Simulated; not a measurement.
Two G0W0 runs on SnS (rocksalt (001) film, 2 layers).

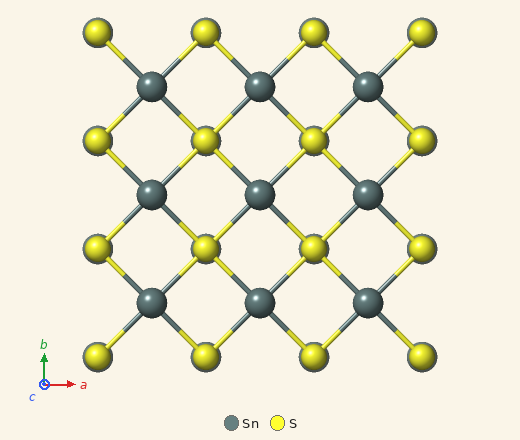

The structure (tin teal, sulfur yellow). 3×3×1 cells are drawn. Some periodic images of atoms are drawn too.

The cell holds 4 atoms: 2 Sn and 2 S. Its edges and angles: a = 4.101 Å, b = 4.101 Å, c = 28.700 Å, α = 90.0°, β = 90.0°, γ = 90.0°. It derives from SnS. Vacuum lies along c.

```xyz
4
Lattice="4.1012 0.0000 0.0000 0.0000 4.1012 0.0000 0.0000 0.0000 28.7000" Properties=species:S:1:pos:R:3
Sn    0.0000    0.0000   12.9772
S     2.0506    2.0506   13.1704
Sn    2.0506    2.0506   15.7228
S     0.0000    0.0000   15.5296
```

The structure was relaxed with PBEsol (ions only). The runs that relaxed it are not among those shown.

The first (start PBEsol, 4×4×1 mesh, 387 empty bands, screening to 50 eV, PAW set soft_1 files; 8 threads of Arm Neoverse V1, shared host) gave, on its mesh: starting gap 1.87 eV, G0W0 gap 2.43 eV, mean of 1 + 4πα/V (set by the cell height) 2.92, 45 s.

The second changes empty bands from 387 to 162 and screening cutoff (eV) from 50.0 to 28. What does it give?

It gave: starting gap 1.87 eV, G0W0 gap 2.29 eV, mean of 1 + 4πα/V (set by the cell height) 2.95, 13 s. The G0W0 gap moves by −0.14 eV, +0.00 eV from the start and −0.14 eV from the correction. Σc changes by +0.30 eV at the valence top and +0.15 eV at the conduction bottom, and Σx − Vxc between them by +0.0001 eV.

Limits: not at the basis limit; coarse mesh for a sheet; no spin-orbit coupling.

[Paths, hosts, dates, memory and timing lines, banners, echoed tables and standing remarks are left out of the program output.]

[Logs are printed without paths, hosts, clocks, repeated set-up lines and the standing remarks that a program may print on its own settings, such as how far it seeks lower states.]

[Runs of the session that timed out or met a known fault of the program may be left out.]

[Cells called generated may have been cut or substituted from an entry of the Crystallography Open Database or the Materials Project.]

[Hosts, paths, dates, database ids (printed as entryN), source tags and the programs' standing remarks are cut or masked in the printed files.]
